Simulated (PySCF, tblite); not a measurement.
# C₆H₁₁BN₂O: geometry, infrared bands and NMR shifts

What infrared bands and NMR shifts should C₆H₁₁BN₂O (`CCC1=CN(C)BN1C=O`) show?

Programs: tblite 0.8.0 and PySCF 2.14.0, with density-fitted response routines of our own. Each step states its level of theory. These are calculated values for one molecule in the gas phase, unless marked as measured. Atoms count from 0, in the outputs and in this text.

### 1 The starting structure

21 atoms, charge 0, multiplicity 1; geometry from: force field or distance geometry start.

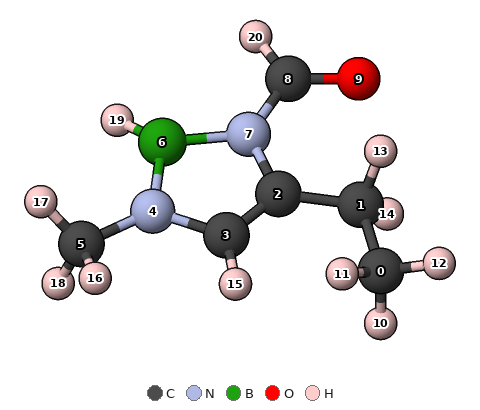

The starting geometry (carbon dark grey, nitrogen light blue, boron green, oxygen red, hydrogen pink), atoms numbered; sticks join atoms by distance.

### 2 Optimising the geometry with GFN2-xTB

Job settings and geometry (Å):

```
{"job": {"kind": "relax", "xc": "GFN2-xTB", "basis": "xTB"}, "charge": 0, "multiplicity": 1}
C      2.641700    -0.875300     0.268700
C      1.912600     0.426300    -0.007800
C      0.434000     0.270700    -0.020600
C     -0.226700    -0.830300     0.152200
N     -1.635500    -0.668400     0.085700
C     -2.676600    -1.678200     0.227500
B     -1.865500     0.830200    -0.213100
N     -0.425300     1.384000    -0.256900
C     -0.055400     2.732700    -0.500400
O      1.155300     3.053200    -0.513000
H      2.768700    -1.440100    -0.692800
H      2.100300    -1.451900     1.032000
H      3.666100    -0.647800     0.655900
H      2.104100     1.151500     0.836300
H      2.281000     0.808100    -0.970300
H      0.211300    -1.822300     0.373000
H     -2.185900    -2.519400     0.769700
H     -3.503500    -1.343700     0.868400
H     -3.015500    -2.101100    -0.725900
H     -2.830800     1.271600    -0.707800
H     -0.863300     3.467100    -0.661300
```

Command:

```console
$ OMP_NUM_THREADS=1 python probes_run.py task.json out
```

This one command runs all jobs of the session in turn.

The log of the run:

```text
step      E/eV     max force
  0    -806.33733    4.300
  1    -806.85744    3.855
  2    -807.10511    1.311
  3    -807.21778    1.503
  4    -807.31209    0.711
  5    -807.35959    0.581
  6    -807.39050    0.507
  7    -807.43234    0.641
  8    -807.45627    0.487
  9    -807.46933    0.275
 10    -807.47729    0.282
 11    -807.48506    0.213
 12    -807.49190    0.228
 13    -807.49741    0.170
 14    -807.50185    0.152
 15    -807.50640    0.171
 16    -807.51104    0.153
 17    -807.51467    0.145
 18    -807.51716    0.118
 19    -807.51950    0.124
 20    -807.52244    0.133
 21    -807.52565    0.142
 22    -807.52837    0.110
 23    -807.53045    0.112
 24    -807.53233    0.109
 25    -807.53435    0.116
 26    -807.53637    0.092
 27    -807.53807    0.090
 28    -807.53952    0.090
 29    -807.54099    0.092
 30    -807.54244    0.087
 31    -807.54364    0.064
 32    -807.54457    0.071
 33    -807.54540    0.068
 34    -807.54630    0.076
 35    -807.54726    0.075
 36    -807.54812    0.062
 37    -807.54880    0.058
 38    -807.54942    0.065
 39    -807.55000    0.066
 40    -807.55058    0.056
 41    -807.55128    0.054
 42    -807.55211    0.060
 43    -807.55289    0.052
 44    -807.55345    0.049
 45    -807.55383    0.044
 46    -807.55409    0.045
 47    -807.55439    0.040
 48    -807.55475    0.037
 49    -807.55506    0.043
 50    -807.55554    0.066
 51    -807.55624    0.091
 52    -807.55704    0.081
 53    -807.55770    0.061
 54    -807.55807    0.044
 55    -807.55830    0.035
 56    -807.55853    0.035
 57    -807.55875    0.032
 58    -807.55899    0.041
 59    -807.55925    0.040
 60    -807.55957    0.047
 61    -807.55996    0.054
 62    -807.56046    0.050
 63    -807.56109    0.059
 64    -807.56181    0.058
 65    -807.56247    0.054
 66    -807.56295    0.056
 67    -807.56314    0.061
 68    -807.56358    0.048
 69    -807.56394    0.042
 70    -807.56443    0.041
 71    -807.56478    0.043
 72    -807.56517    0.047
 73    -807.56564    0.051
 74    -807.56620    0.060
 75    -807.56680    0.067
 76    -807.56759    0.068
 77    -807.56856    0.071
 78    -807.56963    0.077
 79    -807.57043    0.114
 80    -807.57089    0.117
 81    -807.57185    0.077
 82    -807.57255    0.067
 83    -807.57309    0.063
 84    -807.57355    0.054
 85    -807.57393    0.037
 86    -807.57423    0.049
 87    -807.57451    0.040
 88    -807.57481    0.046
 89    -807.57524    0.040
 90    -807.57548    0.028
 91    -807.57562    0.025
 92    -807.57577    0.025
 93    -807.57592    0.025
 94    -807.57613    0.035
 95    -807.57635    0.041
 96    -807.57653    0.038
 97    -807.57668    0.043
 98    -807.57684    0.022
 99    -807.57699    0.014
100    -807.57705    0.016
101    -807.57711    0.019
102    -807.57715    0.019
103    -807.57720    0.019
104    -807.57724    0.021
105    -807.57731    0.019
106    -807.57738    0.016
107    -807.57743    0.015
108    -807.57746    0.018
109    -807.57749    0.013
110    -807.57751    0.007
```

Step by step: (not every step is listed)

```csv
step,energy from step 0 (eV),largest force (eV/Å)
0,0.0000,4.2999
1,-0.5201,3.8548
2,-0.7678,1.3112
3,-0.8804,1.5027
4,-0.9748,0.7107
5,-1.0223,0.5815
6,-1.0532,0.5072
7,-1.0950,0.6411
8,-1.1189,0.4873
17,-1.1773,0.1452
26,-1.1990,0.0920
35,-1.2099,0.0752
44,-1.2161,0.0492
53,-1.2204,0.0609
62,-1.2231,0.0501
71,-1.2275,0.0428
80,-1.2336,0.1168
89,-1.2379,0.0395
98,-1.2395,0.0218
105,-1.2400,0.0192
106,-1.2400,0.0157
107,-1.2401,0.0151
108,-1.2401,0.0185
109,-1.2402,0.0132
110,-1.2402,0.0072
```

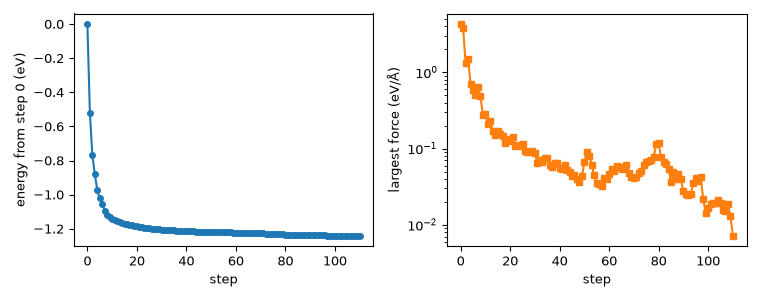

Energy and force, step by step.

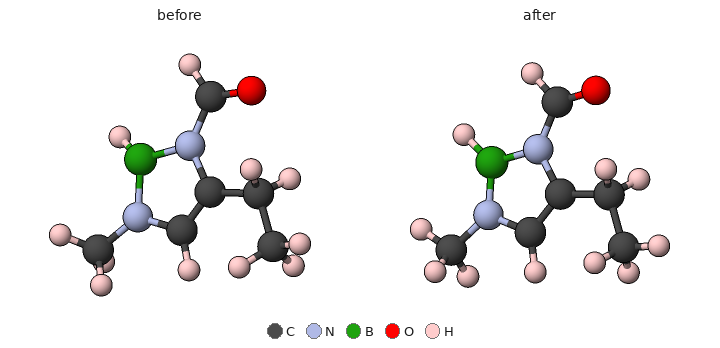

The geometry before (left) and after (right).

Distances of close pairs at the start and the end, largest changes first:

```csv
bond,before (Å),after (Å),change (Å)
N4–B6,1.545,1.396,-0.149
B6–N7,1.544,1.449,-0.094
N7–C8,1.420,1.361,-0.059
C2–C3,1.296,1.345,+0.049
C8–O9,1.252,1.204,-0.048
C1–H13,1.129,1.093,-0.036
C0–H10,1.122,1.087,-0.035
C3–H15,1.107,1.073,-0.034
```

The final coordinates are the input of the step that follows.

### 3 Vibrational analysis with GFN2-xTB

Job settings and geometry (Å):

```
{"job": {"kind": "ir", "xc": "GFN2-xTB", "basis": "xTB"}, "charge": 0, "multiplicity": 1}
C      2.676985    -0.863591     0.273665
C      1.932099     0.430155    -0.030507
C      0.451013     0.250329    -0.043805
C     -0.280976    -0.868061     0.106169
N     -1.641425    -0.583104     0.028443
C     -2.606962    -1.641018     0.161958
B     -1.791080     0.788891    -0.181999
N     -0.443435     1.320096    -0.227952
C     -0.087086     2.619809    -0.415561
O      1.026882     3.074888    -0.464583
H      2.464315    -1.616636    -0.481191
H      2.387241    -1.254295     1.246315
H      3.748677    -0.680904     0.282905
H      2.191213     1.190172     0.711339
H      2.253153     0.822792    -0.999860
H      0.056045    -1.873698     0.266907
H     -2.496771    -2.145011     1.126047
H     -3.609961    -1.224887     0.095614
H     -2.480546    -2.383499    -0.631089
H     -2.772992     1.397267    -0.297402
H     -0.985310     3.257249    -0.525884
```

The log of the run:

```text
mode    cm-1     km/mol
  1      69.7      1.00
  2      84.1      1.54
  3     114.7      0.73
  4     160.2      1.77
  5     170.3      2.30
  6     206.8      3.88
  7     238.9      4.99
  8     269.0      4.45
  9     310.0      1.25
 10     331.2      3.32
 11     406.9      4.80
 12     478.1      0.23
 13     494.9      3.17
 14     582.9      0.37
 15     588.6      3.67
 16     715.2     17.61
 17     718.5     55.72
 18     773.4      3.57
 19     814.5     11.30
 20     824.1     25.96
 21     921.8      1.59
 22     935.8     11.61
 23     989.2     11.17
 24    1030.5      1.21
 25    1065.2     14.21
 26    1084.8      0.17
 27    1090.1     10.33
 28    1112.6      0.05
 29    1124.5      5.92
 30    1174.2      8.55
 31    1235.9      1.47
 32    1241.0     22.21
 33    1305.9     59.63
 34    1328.0    137.74
 35    1372.0    185.41
 36    1402.0     14.23
 37    1405.9     35.29
 38    1410.4      0.68
 39    1439.4    109.91
 40    1470.1      4.51
 41    1475.5      5.78
 42    1488.2     13.84
 43    1503.0      3.18
 44    1509.2      3.37
 45    1661.0      3.54
 46    1758.4    653.92
 47    2725.4    102.19
 48    2775.5    156.41
 49    2947.6     15.02
 50    2950.9     36.95
 51    2970.4     51.48
 52    2975.8     11.37
 53    3036.0     42.56
 54    3037.9     37.74
 55    3039.0     20.08
 56    3044.8     27.22
 57    3157.7     17.57
```

The strongest bands and the atoms that carry them (share of the mass-weighted mode):

```csv
cm⁻¹,km/mol,atoms
718,55.7,"H19 61 %, B6 32 %"
1306,59.6,"N4 45 %, C3 22 %"
1328,137.7,"N7 29 %, C1 17 %, H13 13 %, H14 12 %"
1372,185.4,"N7 33 %, C2 17 %, C1 15 %"
1439,109.9,"N4 43 %, B6 19 %"
1758,653.9,"C8 62 %, O9 35 %"
2725,102.2,H19 90 %
2776,156.4,H20 93 %
```

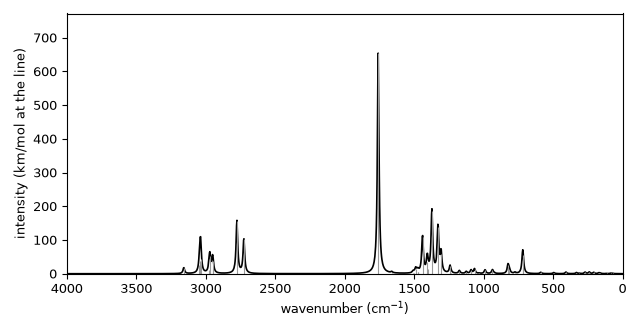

The infrared spectrum from these modes, unscaled. Lines are broadened to a width of 14 cm⁻¹ (Lorentzian).

### 4 Shielding tensors: PBE0/pcSseg-1

The job, as its differences from that of step 3:

```diff
@@ -1,2 +1,2 @@
-{"job": {"kind": "ir", "xc": "GFN2-xTB", "basis": "xTB"}, "charge": 0, "multiplicity": 1}
+{"job": {"kind": "nmr", "xc": "PBE0", "basis": "pcSseg-1"}, "charge": 0, "multiplicity": 1}
 C      2.676985    -0.863591     0.273665
```

With the program's defaults for keys left out, this is: GIAO PBE0/pcSseg-1 NMR shielding, non-relativistic, gas phase.

The log of the run:

```text
coarse grid: 17632 points
cycle   1  E = -444.1305881491  dE =  1.755e+00  |g| = 8.323e-01  |ddm| = 4.134e+00
cycle   2  E = -443.7129289905  dE =  4.177e-01  |g| = 1.686e+00  |ddm| = 2.020e+00
cycle   3  E = -444.2648035626  dE = -5.519e-01  |g| = 1.911e-01  |ddm| = 1.516e+00
cycle   4  E = -444.2724391066  dE = -7.636e-03  |g| = 7.515e-02  |ddm| = 2.264e-01
cycle   5  E = -444.2735758800  dE = -1.137e-03  |g| = 2.167e-02  |ddm| = 6.259e-02
cycle   6  E = -444.2736675971  dE = -9.172e-05  |g| = 5.755e-03  |ddm| = 1.642e-02
cycle   7  E = -444.2736737662  dE = -6.169e-06  |g| = 2.371e-03  |ddm| = 5.944e-03
final grid: 170744 points
cycle   8  E = -444.3404056003  dE = -4.443e-05  |g| = 1.461e-02  |ddm| = 4.609e-02
cycle   9  E = -444.3403111005  dE =  9.450e-05  |g| = 2.636e-02  |ddm| = 3.044e-02
cycle  10  E = -444.3404496168  dE = -1.385e-04  |g| = 3.173e-03  |ddm| = 2.055e-02
cycle  11  E = -444.3404517429  dE = -2.126e-06  |g| = 4.286e-04  |ddm| = 2.471e-03
cycle  12  E = -444.3404517713  dE = -2.849e-08  |g| = 2.666e-04  |ddm| = 5.580e-04
cycle  13  E = -444.3404517863  dE = -1.495e-08  |g| = 6.761e-05  |ddm| = 2.433e-04
cycle  14  E = -444.3404517873  dE = -1.029e-09  |g| = 1.778e-05  |ddm| = 6.938e-05
cycle  15  E = -444.3404517874  dE = -6.833e-11  |g| = 6.201e-06  |ddm| = 1.946e-05
converged SCF energy = -444.3404517874

GIAO shielding tensors (ppm)
atom      isotropic    diamagn.    paramagn.     s11        s22        s33       span
  0 C      174.788     248.822     -74.034    166.978    171.006    186.380     19.402
  1 C      160.237     246.216     -85.979    158.031    160.035    162.645      4.615
  2 C       48.666     260.060    -211.394    -32.460     56.458    122.000    154.460
  3 C       62.814     257.467    -194.654    -11.289     78.811    120.920    132.209
  4 N      114.634     332.339    -217.706      3.588    131.210    209.103    205.514
  5 C      150.498     241.457     -90.959    131.955    132.829    186.710     54.755
  6 B       78.347     203.217    -124.870     52.772     75.637    106.632     53.860
  7 N       49.601     339.119    -289.518    -42.074     29.155    161.723    203.796
  8 C       18.901     242.539    -223.638    -80.048     52.286     84.465    164.513
  9 O     -153.013     401.983    -554.995   -546.612   -251.922    339.497    886.109
 10 H       30.555      31.447      -0.892     26.323     29.144     36.198      9.874
 11 H       30.595      31.438      -0.843     26.517     29.074     36.195      9.677
 12 H       30.280      27.621       2.659     25.201     27.984     37.656     12.455
 13 H       28.339      31.329      -2.990     22.054     28.984     33.979     11.925
 14 H       28.530      31.060      -2.531     22.741     28.755     34.092     11.350
 15 H       25.773      37.211     -11.438     21.783     24.975     30.561      8.778
 16 H       28.299      28.085       0.214     23.930     26.295     34.672     10.742
 17 H       28.165      27.210       0.955     23.472     27.213     33.811     10.339
 18 H       28.284      27.987       0.297     23.952     26.169     34.731     10.780
 19 H       27.237      33.628      -6.391     25.047     27.614     29.051      4.004
 20 H       22.748      26.595      -3.847     17.621     24.373     26.251      8.630
```

It took 63 s on 1 thread of Intel Xeon Platinum 8259CL at 2.50GHz, shared host; peak memory 1 GiB.

The references, computed at this level on geometries of the same kind, shield at (ppm): 1H TMS 31.72, 13C TMS 186.9, 15N NH3 267.7, 17O H2O 336.1, 11B BF3·OEt2 100.1. Their shielding less the atom's gives the shift. The references are single molecules in the gas phase, so shifts against H2O, NH3 or PH3 are not on the usual liquid scales. Atoms listed in one row are averaged.

```csv
atoms,environment,σ (ppm),δ (ppm),δ scaled to CDCl3
C8,amide carbonyl carbon,18.9,168.0,162.1
C2,alkene carbon bearing nitrogen,48.7,138.3,133.0
C3,alkene carbon bearing nitrogen,62.8,124.1,119.2
C5,methyl carbon bonded to N,150.5,36.4,33.6
C1,allylic sp3 CH2,160.2,26.7,24.1
C0,methyl carbon,174.8,12.1,9.9
H20,hydrogen on an amide carbonyl carbon,22.75,8.97,8.56
H15,hydrogen on an alkene carbon bearing nitrogen,25.77,5.94,5.71
H19,"hydrogen on a boron bonded to 2 N, in a 5-membered ring",27.24,4.48,–
"H16, H17, H18",hydrogen on a methyl carbon bonded to N,28.25,3.47,3.37
"H13, H14",hydrogen on an allylic sp3 CH2,28.43,3.28,3.20
"H10, H11, H12",hydrogen on a methyl carbon,30.48,1.24,1.27
N7,amide-type nitrogen,49.6,218.1,–
N4,enamine nitrogen,114.6,153.1,–
B6,"boron bonded to 2 N, H, in a 5-membered ring",78.3,21.7,–
O9,amide-type carbonyl oxygen,-153.0,489.1,–
```

The scaled column applies a straight-line fit of computed shieldings to shifts measured in CDCl3 (root-mean-square error 0.16 ppm for H, 1.9 ppm for C).

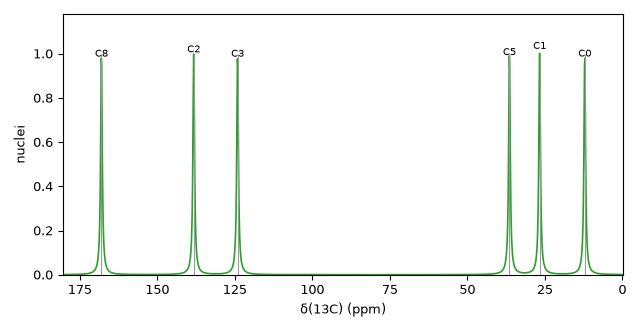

13C lines at the computed shifts, without couplings. Lines are broadened to a width of 0.62 ppm (Lorentzian).

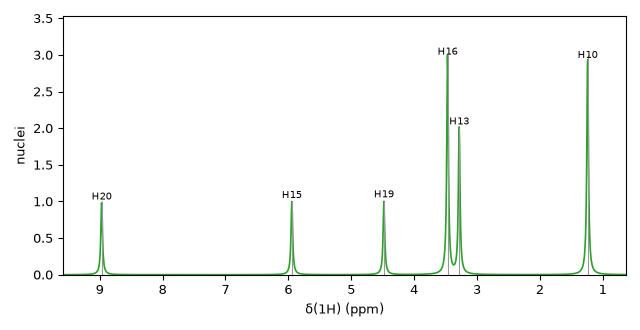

1H lines at the computed shifts, without couplings. Lines are broadened to a width of 0.03 ppm (Lorentzian).

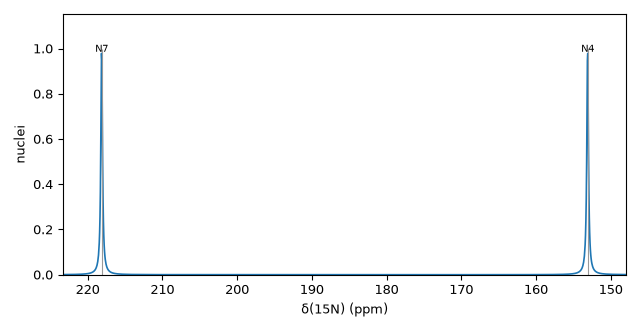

15N lines at the computed shifts, without couplings. Lines are broadened to a width of 0.26 ppm (Lorentzian).

Charges from the same density, by scheme (e):

```csv
atoms,Mulliken,IAO,Hirshfeld,ESP fit
C0,-0.27,-0.42,-0.12,-0.51
C1,-0.14,-0.26,-0.07,0.05
C2,0.03,0.06,0.03,0.08
C3,0.06,-0.13,-0.04,-0.50
N4,-0.59,-0.18,-0.09,0.35
C5,-0.05,-0.30,-0.05,-0.45
B6,0.37,0.10,0.11,-0.24
N7,-0.62,-0.21,-0.08,-0.03
C8,0.43,0.32,0.15,0.45
O9,-0.40,-0.45,-0.24,-0.52
```

Mulliken charges:

C0 -0.27; C1 -0.14; C2 0.03; C3 0.06; N4 -0.59; C5 -0.05; B6 0.37; N7 -0.62; C8 0.43; O9 -0.40; H10 0.11; H11 0.11; H12 0.12; H13 0.15; H14 0.15; H15 0.07; H16 0.12; H17 0.13; H18 0.12; H19 0.01; H20 0.08

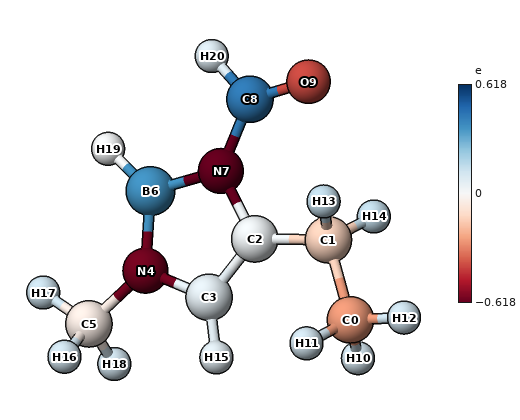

Mulliken charges, as colours on the atoms.

Mayer bond orders: C0–C1 1.07, C1–C2 1.06, C2–C3 1.74, C3–N4 1.01, N4–C5 0.95, N4–B6 1.23, B6–N7 1.01, N7–C8 1.09, C8–O9 1.96, N7–C2 0.98.

Ring of atoms C2, C3, N4, B6, N7: NICS(0) -8.4, NICS(1) -6.5, NICS(1)zz -14.7 ppm.

### 5 Results

| quantity | value |
| --- | --- |
| strongest single infrared mode (GFN2-xTB) | 1758 cm⁻¹, 654 km/mol |
| zero-point energy (GFN2-xTB) | 106.6 kcal/mol |
| 13C shifts against TMS (PBE0/pcSseg-1) | 168.0, 138.3, 124.1, 36.4, 26.7, 12.1 ppm |
| 1H shifts against TMS (PBE0/pcSseg-1) | 8.97, 5.94, 4.48, 3.47, 3.28, 1.24 ppm |
| 15N shifts against NH3 (PBE0/pcSseg-1) | 218.1, 153.1 ppm |
| 11B shifts against BF3·OEt2 (PBE0/pcSseg-1) | 21.7 ppm |
| 17O shifts against H2O (PBE0/pcSseg-1) | 489.1 ppm |

**Reading.** Over 110 steps the energy fell by 1.240 eV; of the bonded pairs, N4–B6 changed most, 1.545 to 1.396 Å. No mode is imaginary among the 57: a minimum at this level. The strongest single mode, at 1758 cm⁻¹, moves mainly C8 and O9. Unscaled tight-binding wavenumbers are off by several per cent, some by more. Its intensities can rank the bands wrongly. At PBE0/pcSseg-1: Shielding is most anisotropic at O9 (span 886 ppm, paramagnetic term -555 ppm).
